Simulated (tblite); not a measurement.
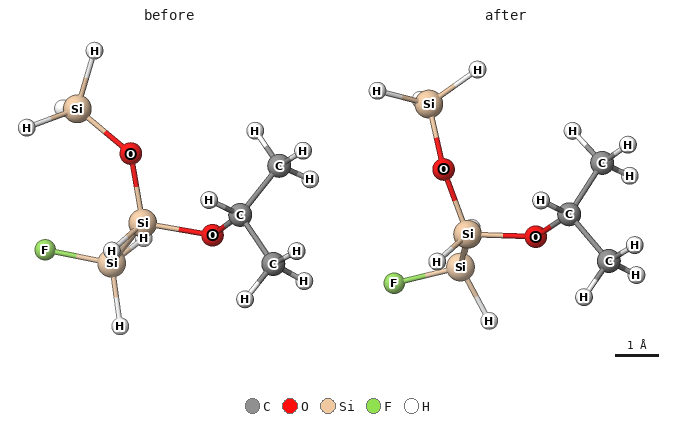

The structure of C₃H₁₃FO₂Si₃ before (left) and after (right) a relaxation, at one scale.

Style: ball-and-stick. Shown at a tilt.

The calculation used GFN2-xTB geometry optimisation, gas phase in tblite. 

Describe what moved and what it gained.

An H atom moves most after the best rigid fit: 1.18 Å. Largest moves by element: H 1.18 Å, F 0.84 Å, O 0.72 Å, Si 0.41 Å, C 0.37 Å. Some distances before and after: Si–Si 2.362 → 2.274 Å, O–Si 1.676 → 1.616 Å, H–Si 1.495 → 1.463 Å, O–Si 1.659 → 1.632 Å. Bond angles that change, for instance: Si–O–Si 138.1° → 160.0°, Si–Si–H 109.2° → 121.9°, C–O–Si 119.4° → 129.3°. Among other motions, groups turn about O–Si by about 100°, O–Si by about 90°. The energy falls by 45.4 kJ/mol in 161 geometry steps.

Time and hardware: the GFN2-xTB geometry optimisation behind this (22 atoms in its input) took 2.9 s on one thread of Arm Neoverse N1, with a peak memory of 0.18 GiB. The host was shared, so the time is rough.
